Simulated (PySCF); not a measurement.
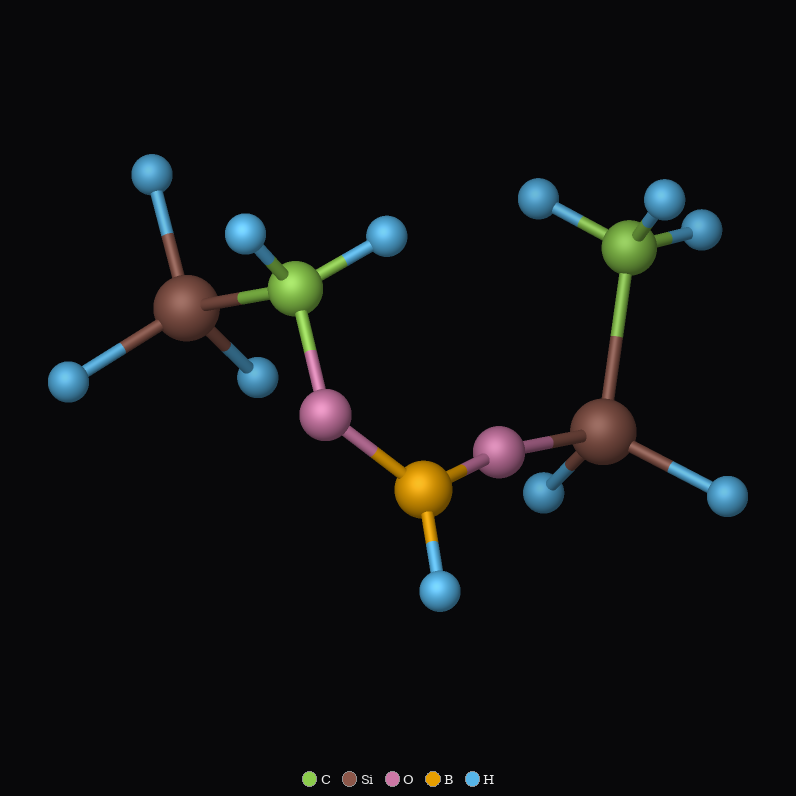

The geometry was computed by an optimisation with GFN2-xTB. No frequency run is at hand to confirm it as a minimum. Method: B3LYP/def2-SVPD, gas phase (PySCF 2.14.0). Excitations: vertical, linear response.

Estimate the lowest vertical singlet excitation.

6.99 eV.

What is the HOMO–LUMO gap?

7.85 eV.

Estimate the brightest of the 8 lowest singlets.

7.46 eV.

Give the dipole moment at this level.

2.09 D.

The geometry is semi-empirical. Around B, Si such bond lengths and angles can be off by a tenth of an ångström or more and by several degrees, and values that hang on the shape move with them.

Run time: the TDDFT B3LYP/def2-SVPD run behind this (18 atoms in its input) took 1.8 min on one thread of Arm Neoverse N1, with a peak memory of 1 GiB. The host was shared with other jobs.
